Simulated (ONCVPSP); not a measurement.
# Pseudopotential generation for Co: ONCV, LDA (Perdew-Wang 92)

Do these settings give a usable potential? It is generated, then checked for transferability, scattering, ghosts and hardness.

Program: ONCVPSP 4.0.1.1 (patched build). Reference atom: LDA (Perdew-Wang 92), scalar-relativistic, spherical and spin-unpolarised. All values are calculated.

## 1. Starting point

The settings as typed:

```json
{"element": "cobalt (Co, Z = 27)", "type": "optimised norm-conserving Vanderbilt (ONCV)", "frozen core": "[Ne]", "valence charge": "17", "reference configuration": "3s2 3p6 3d7 4s1.75 4p0.25", "partial waves": "3s+4s: rc 1.10 bohr, ncon 5, nbas 8, qcut 10.5 1/bohr, 2 projectors; 3p+4p: rc 1.30 bohr, ncon 4, nbas 9, qcut 9.9 1/bohr, 2 projectors; 3d: rc 1.10 bohr, ncon 4, nbas 9, qcut 12 1/bohr, 2 projectors, debl 0.8 Ha", "local potential": "polynomial inside 0.75 bohr (lpopt 3, dvloc0 6 Ha)", "core correction": "polynomial model core, fcfact 0.4"}
```

An earlier all-electron run gives the scale for the radii.

All-electron outer shells of the reference configuration (LDA (PZ), scalar-relativistic, ld1.x):

```json
{"shell": "2s", "level (eV)": "-897.56", "outermost node (bohr)": "0.08", "outermost maximum (bohr)": "0.21"}
{"shell": "2p", "level (eV)": "-769.93", "outermost node (bohr)": "–", "outermost maximum (bohr)": "0.17"}
{"shell": "3s", "level (eV)": "-102.36", "outermost node (bohr)": "0.31", "outermost maximum (bohr)": "0.67"}
{"shell": "3p", "level (eV)": "-66.01", "outermost node (bohr)": "0.28", "outermost maximum (bohr)": "0.68"}
{"shell": "3d", "level (eV)": "-8.94", "outermost node (bohr)": "–", "outermost maximum (bohr)": "0.66"}
{"shell": "4s", "level (eV)": "-6.00", "outermost node (bohr)": "0.96", "outermost maximum (bohr)": "2.29"}
{"shell": "4p", "level (eV)": "-1.65", "outermost node (bohr)": "1.05", "outermost maximum (bohr)": "3.17"}
```

## 2. Generating the potential

File Co.dat:

```
# ATOM AND REFERENCE CONFIGURATION
# atsym  z   nc   nv     iexc    psfile
  Co 27.00    3    5  -001012      upf
#
#   n    l    f
    1    0    2.00
    2    0    2.00
    2    1    6.00
    3    0    2.00
    3    1    6.00
    3    2    7.00
    4    0    1.75
    4    1    0.25
#
# PSEUDOPOTENTIAL AND OPTIMIZATION
# lmax
    2
#
#   l,   rc,      ep,       ncon, nbas, qcut
    0    1.10    0.00    5    8   10.50
    1    1.30    0.00    4    9    9.90
    2    1.10    0.00    4    9   12.00
#
# LOCAL POTENTIAL
# lloc, lpopt,  rc(5),   dvloc0
    4    3    0.75    6.00
#
# VANDERBILT-KLEINMAN-BYLANDER PROJECTORs
# l, nproj, debl
    0    2    0.40
    1    2    2.90
    2    2    0.80
#
# MODEL CORE CHARGE
# icmod, fcfact, rcfact
    1    0.40    0.00
#
# LOG DERIVATIVE ANALYSIS
# epsh1, epsh2, depsh
   -5.00    5.00    0.04
#
# OUTPUT GRID
# rlmax, drl
    6.00    0.01
#
# TEST CONFIGURATIONS
# ncnf
    4
# nvcnf
#   n    l    f
    5
    3    0    2.00
    3    1    6.00
    3    2    7.00
    4    0    2.00
    4    1    0.00
#
    5
    3    0    2.00
    3    1    6.00
    3    2    7.00
    4    0    1.00
    4    1    0.00
#
    5
    3    0    2.00
    3    1    6.00
    3    2    7.00
    4    0    0.00
    4    1    0.00
#
    5
    3    0    2.00
    3    1    6.00
    3    2    7.00
    4    0    1.50
    4    1    0.00
#
```

The run is started by

```bash
$ oncvpsp.x < Co.dat > Co.out
```

What the program wrote to Co.out (without the consistency checks and plot data):

```text
ONCVPSP  (Optimized Norm-Conservinng Vanderbilt PSeudopotential)
scalar-relativistic version 4.0.1.1, modified

#   n    l    f        energy (Ha)
    1    0    2.00    -2.7845777E+02
    2    0    2.00    -3.2984451E+01
    2    1    6.00    -2.8293810E+01
    3    0    2.00    -3.7618470E+00
    3    1    6.00    -2.4257783E+00
    3    2    7.00    -3.2857650E-01
    4    0    1.75    -2.2023919E-01
    4    1    0.25    -6.0336826E-02

Reference configufation results
  iterations    34
  all-electron total energy (Ha)   -1.39073796D+03

Begin loop to  construct optimized pseudo wave functions
and semi-local pseudopoentials for all angular momenta

Calculating optimized projector #   1

 for l=   0

    Fraction of norm inside rc  0.870339
    Optimizing pswf for qcut=  10.52 a_B^-1,  ecut=  55.30 Ha
    Residual kinetic energy error=  2.42D-04 Ha

    Energy error per electron        Cutoff
         Ha          eV             Ha
         0.01000     0.27211       39.13
         0.00100     0.02721       49.00
         0.00010     0.00272       83.75
         0.00001     0.00027      140.16

Calculating optimized projector #   2

 for l=   0

    Fraction of norm inside rc  0.030457
    Optimizing pswf for qcut=  10.52 a_B^-1,  ecut=  55.30 Ha
    Residual kinetic energy error=  4.00D-05 Ha

    Energy error per electron        Cutoff
         Ha          eV             Ha
         0.01000     0.27211       26.86
         0.00100     0.02721       41.15
         0.00010     0.00272       51.71
         0.00001     0.00027       81.21

Calculating optimized projector #   1

 for l=   1

    Fraction of norm inside rc  0.914323
    Optimizing pswf for qcut=   9.89 a_B^-1,  ecut=  48.91 Ha
    Residual kinetic energy error=  2.78D-06 Ha

    Energy error per electron        Cutoff
         Ha          eV             Ha
         0.01000     0.27211       28.14
         0.00100     0.02721       35.50
         0.00010     0.00272       41.37
         0.00001     0.00027       46.10

Calculating optimized projector #   2

 for l=   1

    Fraction of norm inside rc  0.015383
    Optimizing pswf for qcut=   9.89 a_B^-1,  ecut=  48.91 Ha
    Residual kinetic energy error=  1.69D-07 Ha

    Energy error per electron        Cutoff
         Ha          eV             Ha
         0.01000     0.27211       16.48
         0.00100     0.02721       25.78
         0.00010     0.00272       33.71
         0.00001     0.00027       40.23

   Wellstate for l =  2  n =  4
     eigenvalue =   0.4714
     asymptotic potential =   0.9714
     half-point radius =  4.6447

Calculating optimized projector #   1

 for l=   2

    Fraction of norm inside rc  0.628957
    Optimizing pswf for qcut=  12.00 a_B^-1,  ecut=  71.97 Ha
    Residual kinetic energy error=  1.88D-04 Ha

    Energy error per electron        Cutoff
         Ha          eV             Ha
         0.01000     0.27211       55.36
         0.00100     0.02721       64.92
         0.00010     0.00272       93.60
         0.00001     0.00027      253.28

Calculating optimized projector #   2

 for l=   2

    Fraction of norm inside rc  0.069339
    Optimizing pswf for qcut=  12.00 a_B^-1,  ecut=  71.97 Ha
    Residual kinetic energy error=  4.04D-05 Ha

    Energy error per electron        Cutoff
         Ha          eV             Ha
         0.01000     0.27211       46.71
         0.00100     0.02721       59.19
         0.00010     0.00272       68.50
         0.00001     0.00027       95.97

Construct Vanderbilt / Kleinmman-Bylander projectors

B matrix Hermiticity error, ll=   0
   1   2    3.7656E-04

  Orthonormal projector coefficients  1.7177E+01  2.1357E+00

B matrix Hermiticity error, ll=   1
   1   2    1.4142E-04

  Orthonormal projector coefficients  2.9945E+00  9.9985E-01

B matrix Hermiticity error, ll=   2
   1   2    7.3696E-05

  Orthonormal projector coefficients -1.2114E+01 -3.4781E+00

Model core correction analysis
  based on d2Exc/dn_idn_j

d2excae - all-electron derivatives

   -4.068539D-02   -3.788930D-02   -2.762558D-02   -1.602845D-03
   -6.586944D-04
   -3.788943D-02   -3.608627D-02   -2.650737D-02   -1.518420D-03
   -6.233398D-04
   -2.762592D-02   -2.650761D-02   -2.160210D-02   -1.204660D-03
   -4.567056D-04
   -1.602881D-03   -1.518450D-03   -1.204676D-03   -1.080714D-04
   -3.487743D-05
   -6.587108D-04   -6.233522D-04   -4.567107D-04   -3.487744D-05
   -1.407156D-05

d2excps - pseudofunction derivatives with no core correction

   -4.359925D-02   -4.105116D-02   -3.158337D-02   -1.846709D-03
   -7.702778D-04
   -4.105130D-02   -3.894151D-02   -3.023163D-02   -1.753267D-03
   -7.178305D-04
   -3.158373D-02   -3.023189D-02   -2.407329D-02   -1.386351D-03
   -5.410714D-04
   -1.846763D-03   -1.753306D-03   -1.386372D-03   -1.263636D-04
   -4.274298D-05
   -7.702995D-04   -7.178473D-04   -5.410789D-04   -4.274298D-05
   -1.712439D-05

rms 2nd derivative error    2.021544E-03

Polynomial model core charge

d2excps - pseudofunction derivatives with core correction

   -3.945360D-02   -3.742682D-02   -2.952586D-02   -1.561789D-03
   -6.591478D-04
   -3.742691D-02   -3.567739D-02   -2.832661D-02   -1.505835D-03
   -6.182081D-04
   -2.952613D-02   -2.832680D-02   -2.287413D-02   -1.249447D-03
   -4.841836D-04
   -1.561820D-03   -1.505862D-03   -1.249464D-03   -1.065442D-04
   -3.507487D-05
   -6.591616D-04   -6.182192D-04   -4.841896D-04   -3.507488D-05
   -1.405554D-05

rms 2nd derivative error    8.385823E-04

Pseudoatom total energy -144.715030

Diagnostic tests using Vanderbilt-Kleinman-Bylander pseudopotentials
  1 or more projectors used as specified by nproj input data

   l    rcore       rmatch      e in        delta e   norm test  slope test

   0   1.1033030   1.1368017  -3.7618470  -0.0000009   1.0001939   1.0002011
   0   1.1033030   1.1368017  -0.2202392   0.0000091   1.0000851   1.0000692

   1   1.3044825   1.3440894  -2.4257783   0.0000160   1.0001576   1.0001705
   1   1.3044825   1.3440894  -0.0603368   0.0000039   1.0000891   1.0000619

   2   1.1033030   1.1368017  -0.3285765  -0.0000025   1.0001228   1.0001281
   2   1.1033030   1.1368017   0.4714235  -0.0000050   1.0002498   1.0002498

 Testing for bound ghosts
   n   l    E NL Schr. Eq   E Basis Diag.   E Cutoff

   1   0       -3.761848       -3.761815    216.24
   2   0       -0.220230        0.084582    216.24

   2   1       -2.425762       -2.425745    232.93
   3   1       -0.060333        0.214652    232.93

   3   2       -0.328579       -0.314416    363.85

 Testing for highly-localized positive-energy ghosts
       l    <radius>/rc     E Basis Diag.   E Cutoff

Test configuration 0

   n   l     f        eae           eps        diff
   1   0  2.0000 -278.45776933
   2   0  2.0000  -32.98445093
   2   1  6.0000  -28.29381013
   3   0  2.0000   -3.76184703   -3.76184792   -8.85D-07
   3   1  6.0000   -2.42577829   -2.42576231    1.60D-05
   3   2  7.0000   -0.32857650   -0.32857895   -2.45D-06
   4   0  1.7500   -0.22023919   -0.22023013    9.06D-06
   4   1  0.2500   -0.06033683   -0.06033289    3.93D-06

    Total energies and differences
      AE_ref= -1.39073796D+03  AE_tst= -1.39073796D+03  dif=  0.00D+00
      PS_ref= -1.44715030D+02  PS_tst= -1.44715030D+02  dif= -5.68D-14
      PSP excitation error=  5.68D-14

Test configuration 1

   n   l     f        eae           eps        diff
   1   0  2.0000 -278.43961764
   2   0  2.0000  -32.96719592
   2   1  6.0000  -28.27650171
   3   0  2.0000   -3.74375572   -3.74377735   -2.16D-05
   3   1  6.0000   -2.40765133   -2.40765615   -4.81D-06
   3   2  7.0000   -0.31094340   -0.31092476    1.86D-05
   4   0  2.0000   -0.20850416   -0.20849993    4.22D-06

    Total energies and differences
      AE_ref= -1.39073796D+03  AE_tst= -1.39077762D+03  dif= -3.97D-02
      PS_ref= -1.44715030D+02  PS_tst= -1.44754691D+02  dif= -3.97D-02
      PSP excitation error=  2.97D-06

Test configuration 2

   n   l     f        eae           eps        diff
   1   0  2.0000 -278.76873356
   2   0  2.0000  -33.28926021
   2   1  6.0000  -28.59917884
   3   0  2.0000   -4.07085381   -4.07072304    1.31D-04
   3   1  6.0000   -2.73511712   -2.73494968    1.67D-04
   3   2  7.0000   -0.63530746   -0.63542877   -1.21D-04
   4   0  1.0000   -0.48042691   -0.48037100    5.59D-05

    Total energies and differences
      AE_ref= -1.39073796D+03  AE_tst= -1.39043626D+03  dif=  3.02D-01
      PS_ref= -1.44715030D+02  PS_tst= -1.44413327D+02  dif=  3.02D-01
      PSP excitation error= -4.58D-06

Test configuration 3

psatom: WARNING lschvkbb convergence error n,l,iter=   3   1   5
ea(ii),et,emin,emax -7.137514E-02 -7.851266E-02 -7.851266E-02 -7.851266E-02
run_config: WARNING for fully non-local PS atom, stg. 1
 WARNING no output for configuration 4

Test configuration 4

   n   l     f        eae           eps        diff
   1   0  2.0000 -278.59656060
   2   0  2.0000  -33.12107664
   2   1  6.0000  -28.43064869
   3   0  2.0000   -3.90002003   -3.89996893    5.11D-05
   3   1  6.0000   -2.56411223   -2.56403680    7.54D-05
   3   2  7.0000   -0.46616428   -0.46620707   -4.28D-05
   4   0  1.5000   -0.33985499   -0.33983098    2.40D-05

    Total energies and differences
      AE_ref= -1.39073796D+03  AE_tst= -1.39064098D+03  dif=  9.70D-02
      PS_ref= -1.44715030D+02  PS_tst= -1.44618050D+02  dif=  9.70D-02
      PSP excitation error= -4.34D-06
```

Run time: 6.3 s. Hardware: 1 thread of Neoverse-N1, shared host.

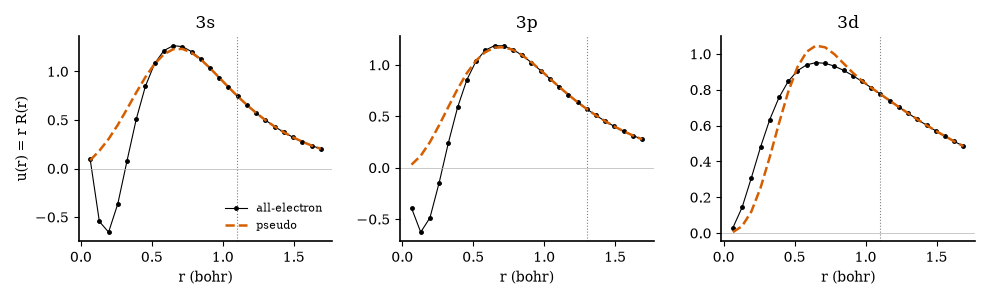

All-electron and pseudo partial waves (3s, 3p, 3d), with the matching radii dotted. The curves join 26 sampled radii, too few to resolve the innermost nodes.

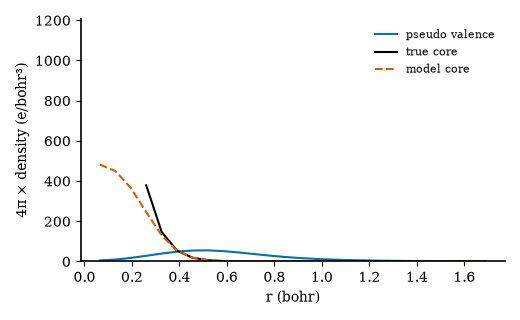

Valence density, true core and model core. The true core is left out near the nucleus, where the program caps it.

## 3. The configuration tests of the same run

1 test gave no usable energy difference (3s2 3p6 3d7 4s0 4p0).

The tests as a table, with energies relative to 3s2 3p6 3d7 4s1.75 4p0.25.

| valence configuration | charge | ΔE all-electron (eV) | error AE − PS (meV) |
| --- | --- | --- | --- |
| 3s2 3p6 3d7 4s2 4p0 | 0 | -1.079 | +0.1 |
| 3s2 3p6 3d7 4s1 4p0 | +1 | 8.210 | -0.1 |
| 3s2 3p6 3d7 4s1.5 4p0 | +0.5 | 2.639 | -0.1 |

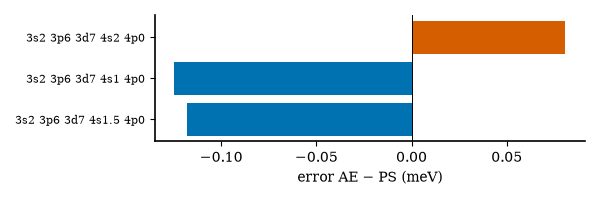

Error of the potential in each test configuration.

## 4. Logarithmic derivatives

Taken from the files of the generation run. The phase is arctan(r·R′/R) of the radial function R, unwrapped, with energies in Ha. A pole is an energy at which the radial function vanishes at the test radius. The pseudo phase is shifted by a multiple of π to meet the all-electron one at the reference energy. Levels narrower than the energy grid can be missing from the poles. The last column is the largest difference on the grid between −0.5 and +0.5 Ha.

| channel | radius (bohr) | reference (Ha) | poles AE | poles PS | window around the reference with phases within 0.05 rad (Ha) | largest difference near zero (rad) |
| --- | --- | --- | --- | --- | --- | --- |
| s | 1.12 | -0.22 | -2.15 | -2.15 | the whole range | 0.000 |
| p | 1.32 | -0.06 | -1.69 | -1.69 | the whole range | 0.000 |
| d | 1.12 | -0.33 | 1.42 | 1.42 | the whole range | 0.000 |

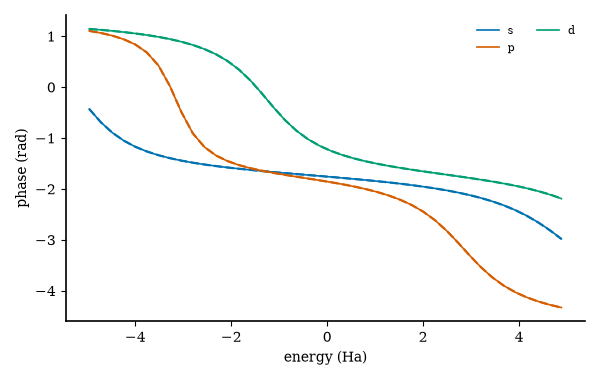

All-electron (solid) and pseudo (dashed) phases against energy.

## 5. Plane-wave cutoff and ghosts

Read off the output, the cutoffs (Ha) at which the residual kinetic energy of the hardest occupied pseudo-wave falls to 1 and 0.1 mHa per electron: 65 Ha and 94 Ha.

The program's own ghost test: no bound ghost flagged; no localised positive-energy state flagged.

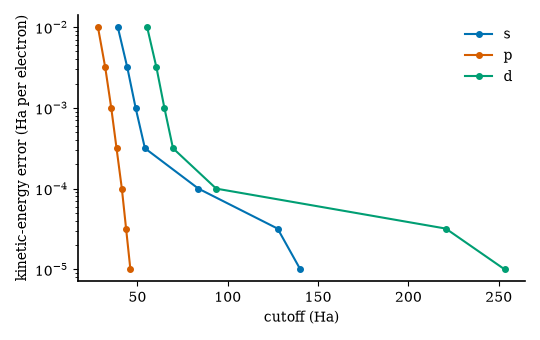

Convergence profile of the first projector's wave in each channel.

## 6. Outcome

| quantity | value |
| --- | --- |
| cutoffs for 1 and 0.1 mHa per electron, occupied waves | 65 Ha and 94 Ha |
| bound ghosts | none found |
| GHOST(+) flags | none at low energy |
| largest test error (AE − PS) | -0.1 meV, for 3s2 3p6 3d7 4s1 4p0 (1 test unsolved) |
| largest phase difference near zero energy, channels read | 0.000 rad |
| rms error of d²Exc/dn², without and with the model core | 2.02 and 0.84 mHa |

**Reading.** By total energies transferability is very good where solved: the largest error is 0.1 meV on 8.2 eV, for 3s2 3p6 3d7 4s1 4p0. Of the tests 1 gave no usable energy difference, which is a warning in itself. By its cutoff, 65 Ha for the looser tolerance, it is hard. At the looser tolerance the 3d wave is the slowest; 3s needs 49 Ha. The program's ghost test flags no bound state. Near zero energy the phases of the channels with partial waves agree within 0.001 rad. These are tests on the free atom; a crystal test is still owed.
